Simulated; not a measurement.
# Ca on Nb(110): change of the work function

How does Ca on the hollow site change the work function of Nb(110) as the layer fills?

Program: an electronic-structure code. Level of theory: plane-wave DFT, PBE, built-in PAW. Results are calculated unless marked as measured.

### Step 1. Starting point

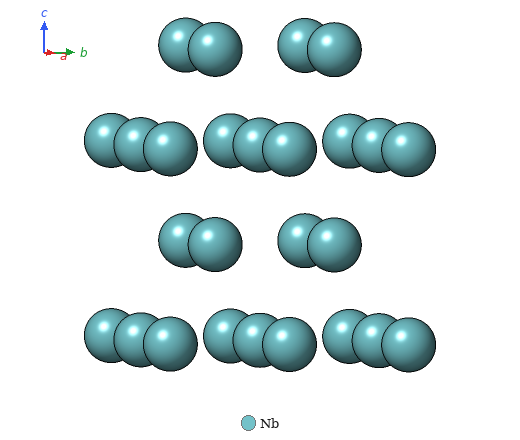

The cell as given, from the side, with the c axis up (niobium teal). 2×2×1 cells are drawn. Some periodic images of atoms are drawn too.

The cell holds 4 atoms: 4 Nb. Cell: a = 2.858 Å, b = 2.858 Å, c = 25.000 Å, α = 90.0°, β = 90.0°, γ = 70.5°. Vacuum lies along c.

As a file:

```cif
data_structure
_symmetry_space_group_name_H-M 'P 1'
_symmetry_Int_Tables_number 1
_cell_length_a 2.8579
_cell_length_b 2.8579
_cell_length_c 25.0004
_cell_angle_alpha 90.000
_cell_angle_beta 90.000
_cell_angle_gamma 70.529
_cell_volume 192.51
loop_
_atom_site_label
_atom_site_type_symbol
_atom_site_fract_x
_atom_site_fract_y
_atom_site_fract_z
_atom_site_occupancy
Nb1 Nb 0.00000 0.00000 0.35999 1
Nb2 Nb 0.50000 0.50000 0.45333 1
Nb3 Nb 0.00000 0.00000 0.54667 1
Nb4 Nb 0.50000 0.50000 0.64001 1
```

### Step 2. The clean slab

The bare slab comes first, as the zero from which every change is counted. The two lowest layers are held at bulk places and the upper ones relax. The dipole correction removes the false field that a one-sided slab makes across the periodic vacuum, so each face gets a flat vacuum level of its own.

Input file input.yaml:

```yaml
crystal:
  lattice:
    - [2.3334523779, -1.65, 0.0]
    - [2.3334523779, 1.65, 0.0]
    - [0.0, 0.0, 25.0003571337]
  atoms:
    - { symbol: Nb, position: [0.0, 0.0, 0.3599948573] }
    - { symbol: Nb, position: [0.5, 0.5, 0.4533316191] }
    - { symbol: Nb, position: [0.0, 0.0, 0.5466683809] }
    - { symbol: Nb, position: [0.5, 0.5, 0.6400051427] }
kpoints:
  mp_grid: { grid: [12, 12, 1] }
hamiltonian:
  xc: pbe
scf:
  occupations: { method: fermi_dirac, width: 0.1 }
  convergence: { dr2_threshold: 1.0e-08 }
efield:
  axis: 3
  dipole_correction: true
  ramp_position: 0.97
  ramp_width: 0.06
relax:
  f_tol: 0.02
  max_steps: 60
  constraints: [{ sites: [0, 1] }]
output:
  write_potential: true
  write_density: true
  volumetric_format: npy
```

The run is started by

```
$ dft run input.yaml --threads 4 --pin off --max-ram 16384MiB --backend cpu --events-out ev --progress --plain --runs-dir out
```

Numbers of over 12 decimals in the logs are rounded to 6 here.

Output:

```text
Engine: dft, aarch64-unknown-linux-gnu
Pseudopotentials: kind: paw
Pseudopotential: Nb, paw, valence charge 13, recommended cutoff 420 eV (normal), Nb.paw
Functional definition: PBE
  parameter kappa = 0.804
  parameter beta = 0.066725
  exchange = pbe_x(kappa = kappa, mu = beta*pi^2/3)
  correlation = pbe_c(beta = beta)
Crystal: 4 atoms, lattice volume = 192.513 Å³
Basis set: ecut = 420 eV, 3769 PW (Γ), exchange–correlation on 40×40×360 points (8 copies of the dense FFT grid, shifted against one another)
Bands: 32, of which v1, the nominal top of the filled ones, is band 26 counted from 1 (25 counted from 0)
Symmetry: 4 space group operations
k-points: 43 of 144
Non-local potential: Nb, projectors of the file, l = 0: 3, l = 1: 2, l = 2: 2, l = 3: 1
PAW form: soft (Blöchl's): semilocal exchange-correlation on the pseudo side does not see the compensation charge
PAW one-centre angular grid: Nb, 590 points (default); XC on 64 Gauss nodes
Initial density: superposition of atomic densities (neutral atoms: chi_scale 0, normalization atom), corrected by the library's trained network
Initial wavefunctions: pseudopotential atomic-orbital guess
Functional: x = pbe(κ = 0.804, μ = 0.219515), c = pbe(β = 0.066725)
SCF iter   1: F=—  HF=-18207.315250 eV  |F-HF|=—  |Δ(HF+E_count)|=         —  Δρ=9.75e-3  dr2=3.31e0  ethr=1.77e-3  p=0.000 e·Å  D=2.85e-14 V/Å  ΔV_dip=-0.00 eV  dr2_dipole=3.46e-7  V_vac-E_F(+/−)=4.87/4.87 eV  ⟨swp⟩=7.8  Hψ=6620  notcnv=0
efield: sawtooth ramp at fractional position 0.9700 (set: `efield.ramp_position`, or a place that a band, a saddle search or an elastic batch's reference lends), width 0.0600; the density the first Hamiltonian is built on has a dipole p = 0.000 e·Å; the dipole correction subtracts the counter field D = 2.85e-14 V/Å, which shifts the + side's vacuum level by -0.00 eV against the − side's; the planar-averaged density in the ramp window peaks in size at 3.8e-6 e/Å³
preconditioner: auto → LDOS  [metal: Δε(μ)=0.022 eV  Ē_g=3.353 eV  σ=0.100 eV  W_gap=0.06  n_scr=16 (ndim 8)  ℏωp=12.0 eV  f_vac=0.550  D(μ)=4.82/eV (n_scr^D=16)  β→1.0]
SCF iter   2: F=—  HF=-18207.212039 eV  |F-HF|=—  |Δ(HF+E_count)|=   1.03e-1  Δρ=3.07e-3  dr2=1.93e-1  ethr=1.77e-3  p=-0.000 e·Å  D=-8.90e-6 V/Å  ΔV_dip=0.00 eV  dr2_dipole=7.29e-7  V_vac-E_F(+/−)=4.49/4.49 eV  ⟨swp⟩=2.1  Hψ=1844  notcnv=0
SCF iter   3: F=—  HF=-18207.208754 eV  |F-HF|=—  |Δ(HF+E_count)|=   3.28e-3  Δρ=5.93e-4  dr2=5.77e-3  ethr=3.70e-4  p=-0.000 e·Å  D=-3.40e-6 V/Å  ΔV_dip=0.00 eV  dr2_dipole=4.10e-8  V_vac-E_F(+/−)=4.55/4.55 eV  ⟨swp⟩=1.2  Hψ=1387  notcnv=0
SCF iter   4: F=—  HF=-18207.208629 eV  |F-HF|=—  |Δ(HF+E_count)|=   1.26e-4  Δρ=1.54e-4  dr2=7.62e-5  ethr=1.11e-5  p=0.000 e·Å  D=1.34e-7 V/Å  ΔV_dip=-0.00 eV  dr2_dipole=3.51e-10  V_vac-E_F(+/−)=4.53/4.53 eV  ⟨swp⟩=2.0  Hψ=1725  notcnv=0
SCF iter   5: F=—  HF=-18207.208643 eV  |F-HF|=—  |Δ(HF+E_count)|=   1.47e-5  Δρ=3.90e-5  dr2=6.01e-6  ethr=1.46e-7  p=0.000 e·Å  D=1.81e-7 V/Å  ΔV_dip=-0.00 eV  dr2_dipole=6.51e-11  V_vac-E_F(+/−)=4.53/4.53 eV  ⟨swp⟩=2.6  Hψ=2386  notcnv=0
SCF iter   6: F=—  HF=-18207.208496 eV  |F-HF|=—  |Δ(HF+E_count)|=   1.47e-4  Δρ=1.47e-5  dr2=2.08e-6  ethr=1.16e-8  p=-0.000 e·Å  D=-1.62e-7 V/Å  ΔV_dip=0.00 eV  dr2_dipole=6.95e-12  V_vac-E_F(+/−)=4.53/4.53 eV  ⟨swp⟩=3.0  Hψ=2770  notcnv=0
SCF iter   7: F=—  HF=-18207.208496 eV  |F-HF|=—  |Δ(HF+E_count)|=   1.30e-7  Δρ=4.32e-6  dr2=5.36e-8  ethr=4.00e-9  p=-0.000 e·Å  D=-7.89e-8 V/Å  ΔV_dip=0.00 eV  dr2_dipole=7.06e-14  V_vac-E_F(+/−)=4.53/4.53 eV  ⟨swp⟩=2.1  Hψ=1842  notcnv=0
SCF iter   8: F=-18207.208496 eV  HF=-18207.208496 eV  |F-HF|=1.09e-8  |Δ(HF+E_count)|=   6.18e-8  Δρ=1.14e-6  dr2=3.94e-9  ethr=1.92e-11  p=-0.000 e·Å  D=-4.82e-8 V/Å  ΔV_dip=0.00 eV  dr2_dipole=6.75e-14  V_vac-E_F(+/−)=4.53/4.53 eV  ⟨swp⟩=10.7  Hψ=10041  notcnv=0
SCF 1 converged in 8 iterations: F = -18207.208496 eV  dr2 = 3.94e-9
  greatest PAW one-centre occupation: 0.998 electrons in one spin orbital (limit 2), on the Nb atom at site 1 (counted from 0), in its partial waves of l = 0
relax step   1: F+E_penalty+E_count = -18207.20849629 eV  Δ(F+E_penalty+E_count) = +0.000e0 eV  max|allowed force component| = 3.894e-1 eV/Å  Δτ_max = 0.0000 Å  (8 SCF iters, accepted)
Initial density: handed on by an earlier stage of this run
Initial wavefunctions: those handed on with the density
iter 1 solved again at ethr=8.91e-4 eV; its pass at ethr=3.10e-3 eV (dr2=4.63e-1 eV) is discarded
SCF iter   1: F=—  HF=-18207.238086 eV  |F-HF|=—  |Δ(HF+E_count)|=         —  Δρ=7.19e-3  dr2=5.38e-1  ethr=8.91e-4  p=0.000 e·Å  D=2.41e-7 V/Å  ΔV_dip=-0.00 eV  dr2_dipole=3.75e-2  V_vac-E_F(+/−)=4.55/4.55 eV  ⟨swp⟩=1.5  Hψ=5041  notcnv=0
efield: sawtooth ramp at fractional position 0.9700 (set: `efield.ramp_position`, or a place that a band, a saddle search or an elastic batch's reference lends), width 0.0600; the density the first Hamiltonian is built on has a dipole p = 0.000 e·Å; the dipole correction subtracts the counter field D = 2.41e-7 V/Å, which shifts the + side's vacuum level by -0.00 eV against the − side's; the planar-averaged density in the ramp window peaks in size at 1.7e-6 e/Å³
eigensolver tolerance schedule calibrated: the retry pair's looser diagonalisation under-reported the residual by θ = 0.14 (0.26/decade); ethr = c·dr2/N_el runs at the constant in force after the calibration composes with the one it found (an armed cap, an earlier calibration), c = 1.5e-2
preconditioner: auto → LDOS  [metal: Δε(μ)=0.018 eV  Ē_g=3.370 eV  σ=0.100 eV  W_gap=0.04  n_scr=16 (ndim 8)  ℏωp=12.0 eV  f_vac=0.554  D(μ)=5.21/eV (n_scr^D=16)  β→1.0]
SCF iter   2: F=—  HF=-18207.209043 eV  |F-HF|=—  |Δ(HF+E_count)|=   2.90e-2  Δρ=3.22e-3  dr2=5.71e-2  ethr=1.58e-4  p=0.007 e·Å  D=6.44e-3 V/Å  ΔV_dip=-0.16 eV  dr2_dipole=5.95e-4  V_vac-E_F(+/−)=4.37/4.53 eV  ⟨swp⟩=3.3  Hψ=2989  notcnv=0
SCF iter   3: F=—  HF=-18207.204924 eV  |F-HF|=—  |Δ(HF+E_count)|=   4.12e-3  Δρ=1.43e-3  dr2=1.52e-2  ethr=1.68e-5  p=0.003 e·Å  D=2.81e-3 V/Å  ΔV_dip=-0.07 eV  dr2_dipole=7.68e-6  V_vac-E_F(+/−)=4.46/4.54 eV  ⟨swp⟩=3.1  Hψ=2994  notcnv=0
SCF iter   4: F=—  HF=-18207.202553 eV  |F-HF|=—  |Δ(HF+E_count)|=   2.37e-3  Δρ=3.42e-4  dr2=7.98e-4  ethr=4.45e-6  p=0.004 e·Å  D=3.39e-3 V/Å  ΔV_dip=-0.08 eV  dr2_dipole=2.67e-7  V_vac-E_F(+/−)=4.44/4.53 eV  ⟨swp⟩=2.6  Hψ=2412  notcnv=0
SCF iter   5: F=—  HF=-18207.202529 eV  |F-HF|=—  |Δ(HF+E_count)|=   2.35e-5  Δρ=9.09e-5  dr2=2.93e-5  ethr=2.34e-7  p=0.004 e·Å  D=3.58e-3 V/Å  ΔV_dip=-0.09 eV  dr2_dipole=4.90e-7  V_vac-E_F(+/−)=4.44/4.53 eV  ⟨swp⟩=3.2  Hψ=2733  notcnv=0
SCF iter   6: F=—  HF=-18207.202389 eV  |F-HF|=—  |Δ(HF+E_count)|=   1.40e-4  Δρ=2.49e-5  dr2=4.44e-6  ethr=8.60e-9  p=0.004 e·Å  D=3.50e-3 V/Å  ΔV_dip=-0.09 eV  dr2_dipole=1.74e-6  V_vac-E_F(+/−)=4.44/4.53 eV  ⟨swp⟩=3.0  Hψ=2702  notcnv=0
SCF iter   7: F=—  HF=-18207.202390 eV  |F-HF|=—  |Δ(HF+E_count)|=   4.75e-7  Δρ=7.49e-6  dr2=1.67e-7  ethr=1.30e-9  p=0.004 e·Å  D=3.50e-3 V/Å  ΔV_dip=-0.09 eV  dr2_dipole=3.59e-9  V_vac-E_F(+/−)=4.44/4.53 eV  ⟨swp⟩=2.7  Hψ=2651  notcnv=0
SCF iter   8: F=-18207.202390 eV  HF=-18207.202390 eV  |F-HF|=1.21e-8  |Δ(HF+E_count)|=   1.49e-7  Δρ=1.97e-6  dr2=9.33e-9  ethr=2.94e-12  p=0.004 e·Å  D=3.48e-3 V/Å  ΔV_dip=-0.09 eV  dr2_dipole=2.89e-9  V_vac-E_F(+/−)=4.44/4.53 eV  ⟨swp⟩=8.0  Hψ=10634  notcnv=0
SCF 2 converged in 8 iterations: F = -18207.202390 eV  dr2 = 9.33e-9
  greatest PAW one-centre occupation: 0.998 electrons in one spin orbital (limit 2), on the Nb atom at site 2 (counted from 0), in its partial waves of l = 0
relax step   2: F+E_penalty+E_count = -18207.20238996 eV  Δ(F+E_penalty+E_count) = +6.106e-3 eV  max|allowed force component| = 5.460e-1 eV/Å  Δτ_max = 0.1121 Å  (8 SCF iters, rejected (line search))
SCF iter   1: F=—  HF=-18207.232312 eV  |F-HF|=—  |Δ(HF+E_count)|=         —  Δρ=3.81e-3  dr2=1.71e-1  ethr=2.81e-3  p=0.004 e·Å  D=3.48e-3 V/Å  ΔV_dip=-0.09 eV  dr2_dipole=1.74e-2  V_vac-E_F(+/−)=4.43/4.51 eV  ⟨swp⟩=3.3  Hψ=2664  notcnv=0
efield: sawtooth ramp at fractional position 0.9700 (set: `efield.ramp_position`, or a place that a band, a saddle search or an elastic batch's reference lends), width 0.0600; the density the first Hamiltonian is built on has a dipole p = 0.004 e·Å; the dipole correction subtracts the counter field D = 3.48e-3 V/Å, which shifts the + side's vacuum level by -0.09 eV against the − side's; the planar-averaged density in the ramp window peaks in size at 6.3e-7 e/Å³
preconditioner: auto → LDOS  [metal: Δε(μ)=0.008 eV  Ē_g=3.319 eV  σ=0.100 eV  W_gap=0.02  n_scr=16 (ndim 8)  ℏωp=12.0 eV  f_vac=0.550  D(μ)=5.23/eV (n_scr^D=16)  β→1.0]
SCF iter   2: F=—  HF=-18207.224856 eV  |F-HF|=—  |Δ(HF+E_count)|=   7.46e-3  Δρ=1.60e-3  dr2=1.23e-2  ethr=3.28e-4  p=0.001 e·Å  D=6.92e-4 V/Å  ΔV_dip=-0.02 eV  dr2_dipole=1.65e-4  V_vac-E_F(+/−)=4.51/4.53 eV  ⟨swp⟩=2.0  Hψ=2164  notcnv=0
SCF iter   3: F=—  HF=-18207.224244 eV  |F-HF|=—  |Δ(HF+E_count)|=   6.13e-4  Δρ=7.77e-4  dr2=4.90e-3  ethr=2.36e-5  p=0.002 e·Å  D=2.17e-3 V/Å  ΔV_dip=-0.05 eV  dr2_dipole=2.59e-4  V_vac-E_F(+/−)=4.47/4.53 eV  ⟨swp⟩=3.0  Hψ=2617  notcnv=0
SCF iter   4: F=—  HF=-18207.223479 eV  |F-HF|=—  |Δ(HF+E_count)|=   7.65e-4  Δρ=1.96e-4  dr2=2.48e-4  ethr=9.42e-6  p=0.002 e·Å  D=1.60e-3 V/Å  ΔV_dip=-0.04 eV  dr2_dipole=3.10e-5  V_vac-E_F(+/−)=4.49/4.53 eV  ⟨swp⟩=2.2  Hψ=1964  notcnv=0
SCF iter   5: F=—  HF=-18207.223472 eV  |F-HF|=—  |Δ(HF+E_count)|=   6.98e-6  Δρ=5.31e-5  dr2=1.59e-5  ethr=4.77e-7  p=0.001 e·Å  D=1.41e-3 V/Å  ΔV_dip=-0.04 eV  dr2_dipole=1.61e-7  V_vac-E_F(+/−)=4.49/4.53 eV  ⟨swp⟩=2.1  Hψ=1981  notcnv=0
SCF iter   6: F=—  HF=-18207.223476 eV  |F-HF|=—  |Δ(HF+E_count)|=   4.05e-6  Δρ=1.30e-5  dr2=6.58e-7  ethr=3.06e-8  p=0.002 e·Å  D=1.41e-3 V/Å  ΔV_dip=-0.04 eV  dr2_dipole=8.08e-8  V_vac-E_F(+/−)=4.49/4.53 eV  ⟨swp⟩=2.4  Hψ=2238  notcnv=0
SCF iter   7: F=—  HF=-18207.223328 eV  |F-HF|=—  |Δ(HF+E_count)|=   1.48e-4  Δρ=4.71e-6  dr2=9.91e-8  ethr=1.27e-9  p=0.001 e·Å  D=1.40e-3 V/Å  ΔV_dip=-0.04 eV  dr2_dipole=1.72e-8  V_vac-E_F(+/−)=4.49/4.53 eV  ⟨swp⟩=3.0  Hψ=2706  notcnv=0
SCF iter   8: F=-18207.223328 eV  HF=-18207.223328 eV  |F-HF|=7.40e-9  |Δ(HF+E_count)|=   5.84e-8  Δρ=1.53e-6  dr2=8.89e-9  ethr=1.92e-11  p=0.001 e·Å  D=1.41e-3 V/Å  ΔV_dip=-0.04 eV  dr2_dipole=7.79e-10  V_vac-E_F(+/−)=4.49/4.53 eV  ⟨swp⟩=8.6  Hψ=10247  notcnv=0
SCF 3 converged in 8 iterations: F = -18207.223328 eV  dr2 = 8.89e-9
relax step   3: F+E_penalty+E_count = -18207.22332794 eV  Δ(F+E_penalty+E_count) = -1.483e-2 eV  max|allowed force component| = 4.453e-3 eV/Å  Δτ_max = 0.0537 Å  (8 SCF iters, accepted)
NSCF: frozen V_eff on 43 k-points
the search or the solves at the SCF's close seem to have found levels that the self-consistency loop had missed (the run counts 1). By its estimate they hold under 1e-12 electrons; where the run keeps them, the occupations were computed again with them
WARN: The output density's exchange-correlation potential varies sharply where the density is thin. Do not read a vacuum level from v_tot or v_xc, or from such a field of the output density. On a cell that repeats whose density bears no net charge and no dipole along the vacuum's axis use v_es (v_loc + v_h of the components); under efield.dipole_correction with no amplitude use v_es + v_field, which holds any externa [...]
SCF converged after 8 iterations
Free energy (F): -18207.223328 eV
Harris-Foulkes:  -18207.223328 eV  (|F-HF|=7.40e-9)
Internal energy: -18207.049194 eV  (E = F + TS)
E sigma→0 (E₀):  -18207.136261 eV
Entropy (-TS):   -0.174134 eV (-43.533 meV/atom)
Fermi energy:    4.006922 eV
Dipole field:    D = 0.001448 V/Å  (p = 0.001540 e·Å, saw-weighted, corrected)
Work function:   Φ+ = 4.4924 eV   Φ− = 4.5286 eV
Levels:          The Fermi level and band energies are counted from a zero that moves with the ramp; work functions are not
--- Per-component energies (eV) ---
  E_band       = -991.310328
  E_kinetic    = 1574.965990
  E_local      = -56308.310229  (includes V_loc(G=0)·N_el)
  E_nonlocal   = 481.684187
  E_hartree    = 27269.689687
  E_xc         = -699.311284
  E_vxc        = -847.940007  (∫ρ·V_xc dr)
  E_paw        = -12294.007992  (= ΣΔE_a)
  E_vpaw       = -431.089472  (= ΣTr[D̂ρ^β])
  E_aug_tail   = 0.000027  (compensation charges beyond the density's cutoff)
  E_efield     = 0.000001  (sawtooth field / dipole correction)
  E_vefield    = 0.000464  (∫n·V_field dr)
  E_ewald      = 21768.240419
  E_smearing   = -0.174134  (= −TS)
  E_closure    = -0.000000  (closes the sum)
  Σ components = -18207.223328   (vs F -18207.223328, Δ=0.00e0)
--- Forces (eV/Å), atoms counted from 1 ---
  atom   1  Nb     0.00000000     0.00000000     0.34062080
  atom   2  Nb     0.00000000     0.00000000    -0.33312820
  atom   3  Nb     0.00000000     0.00000000    -0.00306116
  atom   4  Nb     0.00000000     0.00000000    -0.00445260
  max |Σ_I F_I| component: 2.12e-5 eV/Å
--- Band table (eV; the first three rows and the last of 43) ---
  k-point 0: bands = [... 22 lower, 3.4466, 3.5123, 3.6764, 4.0611, 4.1727, 4.6389, 4.6520, 5.6784, ... 2 higher]
  k-point 1: bands = [... 22 lower, 3.4048, 3.4548, 3.6401, 4.0028, 4.2565, 4.3791, 4.7400, 5.2644, ... 2 higher]
  k-point 2: bands = [... 22 lower, 3.1785, 3.3530, 3.5747, 3.7357, 3.8698, 4.4583, 4.7888, 5.0334, ... 2 higher]
  k-point 42: bands = [... 22 lower, 2.6735, 3.3174, 3.8761, 5.5518, 5.7661, 6.0386, 6.2753, 6.6835, ... 2 higher]
--- Relaxed structure (3 steps of the walk, 2 accepted, 0 SCFs on fresh bases) ---
  F+E_penalty+E_count = -18207.22332794 eV   max|allowed force component| = 4.453e-3 eV/Å
  atoms:
    - { symbol: Nb, position: [0.0, 0.0, 0.359995] }
    - { symbol: Nb, position: [0.5, 0.5, 0.4533316191] }
    - { symbol: Nb, position: [0.0, 0.0, 0.547835] }
    - { symbol: Nb, position: [0.5, 0.5, 0.637856] }
```

Elapsed: 17 s, on 4 threads of Arm Neoverse V1, shared host; peak memory 0.56 GiB.

The steps of the relaxation:

```
step  energy less that of the first step (eV)  largest force component (eV/Å)
   1                                   0.0000                          0.3894
   2                                   0.0061                          0.5460
   3                                  -0.0148                          0.0045
```

Relaxation step 2 was tried and not accepted.

Forces are held to the 4 operations that the run works with; a distortion that breaks them can't arise in this run.

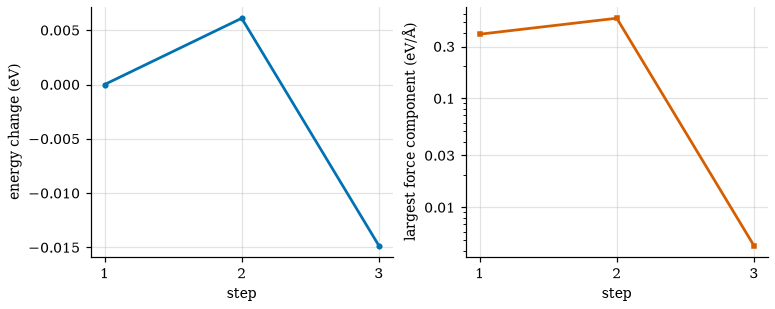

Energy and largest force along the relaxation.

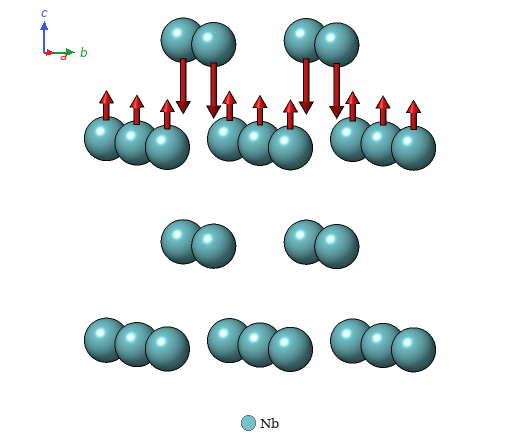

Displacements in the relaxation, exaggerated; the longest in the cell stands for 0.05 Å. 2×2×1 cells are drawn. Some periodic images of atoms are drawn too.

The atoms that moved most (Å):

| atom | dx | dy | dz | length |
| --- | --- | --- | --- | --- |
| Nb4 | 0.000 | 0.000 | -0.054 | 0.054 |
| Nb3 | 0.000 | 0.000 | 0.029 | 0.029 |

Final coordinates:

```xyz
4
Lattice="2.3335 -1.6500 0.0000 2.3335 1.6500 0.0000 0.0000 0.0000 25.0004" Properties=species:S:1:pos:R:3
Nb    0.0000    0.0000    9.0000
Nb    2.3335    0.0000   11.3335
Nb    0.0000    0.0000   13.6961
Nb    2.3335    0.0000   15.9466
```

Numbers from this step:

```yaml
energy_at_zero_smearing: -18207.1363 eV
work_function_upper_face: 4.492 eV
work_function_lower_face: 4.529 eV
dipole_along_the_normal: 0.001540 e·Å
step_between_the_vacuum_levels: -0.03620 eV
```

Running mean over 2.333 Å of the planar mean; the ramp of the sawtooth is left out. Electron's electrostatic potential energy less the Fermi level against z:

```csv
z (Å),electron's electrostatic potential energy less the Fermi level (eV)
4,4.53
6,4.34
8,-5.88
10,-11.0
12,-10.8
14,-11.2
16,-11.1
18,2.95
20,4.48
```

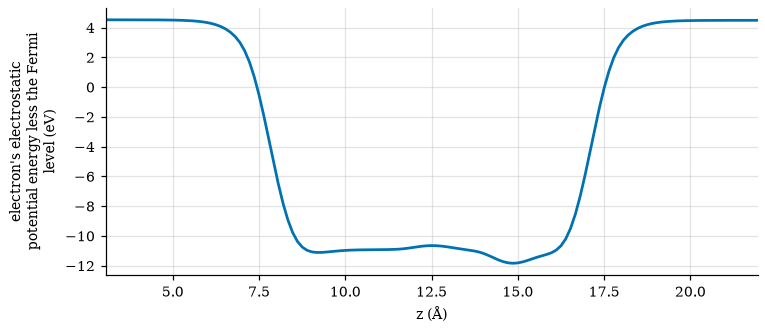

Electron's electrostatic potential energy less the Fermi level, plotted against z.

The relaxation took 3 steps and lowered the energy by 0.015 eV; the largest force on the free atoms ends at 0.0045 eV/Å.

The work function of the upper face is 4.49 eV.

[end of part 1 of 3]

[Logs are printed without paths, hosts, clocks, repeated set-up lines and the standing remarks that a program may print on its own settings, such as how far it seeks lower states.]

[Hosts, paths, dates, database ids (printed as entryN), source tags and the programs' standing remarks are cut or masked in the printed files.]

[Maps of the electrostatic potential energy from the program leave out the sawtooth potential of an applied field or a dipole correction, so their vacuum need not be flat; planar profiles and work functions include it.]
